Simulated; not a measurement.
# MoWS₄: electron bands

Two layers of MoWS₄; a = 3.119 Å in the plane. The plot shows bands calculated with the PBEsol functional (a plane-wave cutoff of 420 eV and 9 × 9 × 1 k-points). Dots are the computed points. Zero is the top of the valence band.

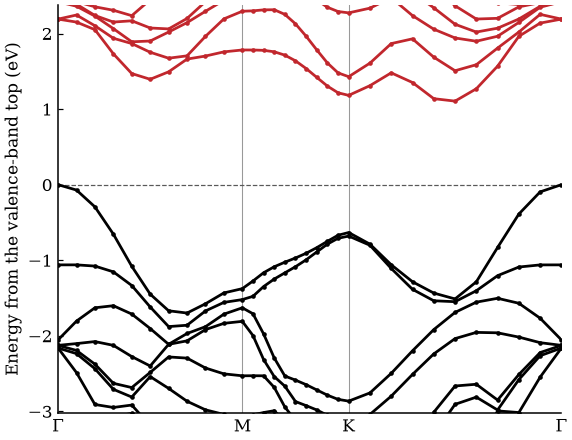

On the lines shown, the highest filled state is at Γ, the lowest empty one between K and Γ (about 50 % of the way from K). That makes an indirect gap of 1.11 eV. Vertical transitions start at 1.81 eV, at K. Gaps from PBEsol tend to fall short of measured ones, often by a third or more. Spin–orbit coupling is left out.

| point | highest filled (eV) | lowest empty (eV) | difference (eV) |
| --- | --- | --- | --- |
| Γ | 0.00 | 2.19 | 2.19 |
| M | −1.38 | 1.78 | 3.16 |
| K | −0.63 | 1.18 | 1.81 |

Measured cost: 6.6 s on 1 × NVIDIA H100 80GB HBM3 (shared by up to 6 runs) with 3 threads of AMD EPYC 7R13 (Zen 3), shared host (SCF and bands, PBEsol, MoWS4, 6 atoms, k-mesh 9×9×1, cutoff 420 eV).
